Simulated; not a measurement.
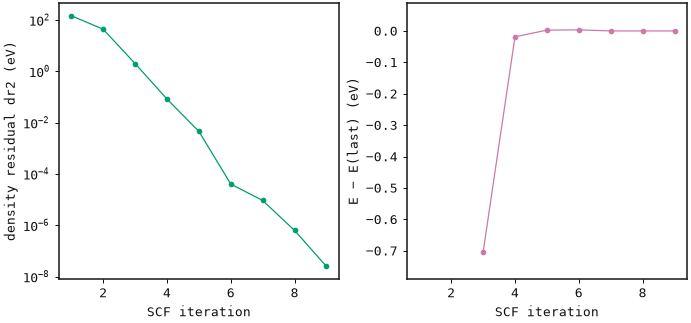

The plot shows the SCF iterations of a calculation: density residual dr2, Harris–Foulkes energy less its last value. The starting density is a sum of atomic densities corrected by a trained network. The first two energies lie far off the scale and aren't drawn.

Zn3S (4 atoms in the cell), run with an electronic-structure code.

```
crystal:
  lattice:
    - [-1.7706791127, 1.7706791127, 5.7880635024]
    - [1.7706791127, -1.7706791127, 5.7880635024]
    - [1.7706791127, 1.7706791127, -5.7880635024]
  atoms:
    - { symbol: Zn, position: [0.5, 0.5, 0.0] }
    - { symbol: Zn, position: [0.25, 0.75, 0.5] }
    - { symbol: Zn, position: [0.75, 0.25, 0.5] }
    - { symbol: S, position: [0.0, 0.0, 0.0] }
basis:
  ecutwfc: "120 eV"
kpoints:
  mp_grid: { grid: [16, 16, 16] }
hamiltonian:
  xc: pbe
scf:
  occupations: { method: gaussian, width: 0.1 }
  max_iter: 75
output:
  forces: true
  eigenvalues: true
  stress: true
```

Command:
```bash
dft run input.yaml --threads 1 --pin off --max-ram 2560MiB --backend cpu --events-out ev --progress --plain --runs-dir out
```

Did the calculation converge?

It converged, after 9 iterations. The residual falls at every step.

Read the residual at the first and at the last step drawn.

It starts near 100 and ends near 2 × 10⁻⁸ eV.

Is anything amiss with this input?

The input holds a fault (a cutoff far too low). The SCF closed all the same, which doesn't make the results meaningful for the real system.

Timing: the run behind this (4 atoms in its input) needed 15 s on one thread of Arm Neoverse V1, with a peak memory of 0.38 GiB. The host was shared, and the program was a development build.
